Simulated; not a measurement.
# Electron bands of MoSeS

A single layer of MoSeS with a hexagonal cell, 3.2 Å from its lowest to its highest nuclei, with a = 3.217 Å in the plane. The plot shows bands calculated with the PBE functional (a plane-wave cutoff of 420 eV and 9 × 9 × 1 k-points). Dots are the computed points. Zero is the top of the valence band.

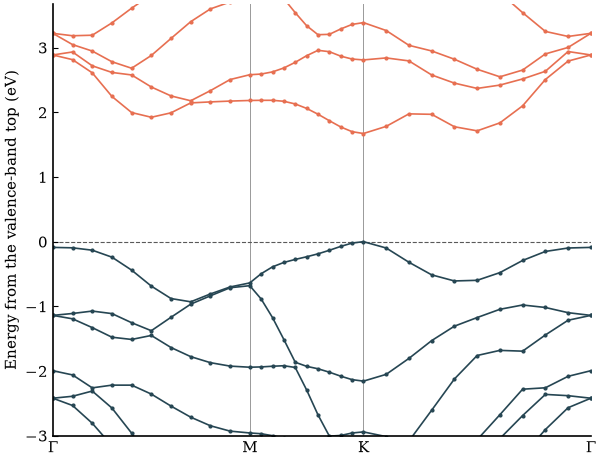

## Read from the plot

1. Where on the path does the valence band peak?
2. Where does the lowest empty state lie?
3. Is the gap on this path direct, and how large is it?

## Answers

1. At K.
2. At K.
3. Direct, 1.67 eV.

Gaps from PBE tend to fall short of measured ones, often by a third or more. The run leaves out spin–orbit coupling, which splits some of these bands by up to a few tenths of an eV.

Run time: 5.8 s on 4 threads of Arm Neoverse V1, shared host (SCF and bands, PBE, MoSeS, 3 atoms, k-mesh 9×9×1, cutoff 420 eV).
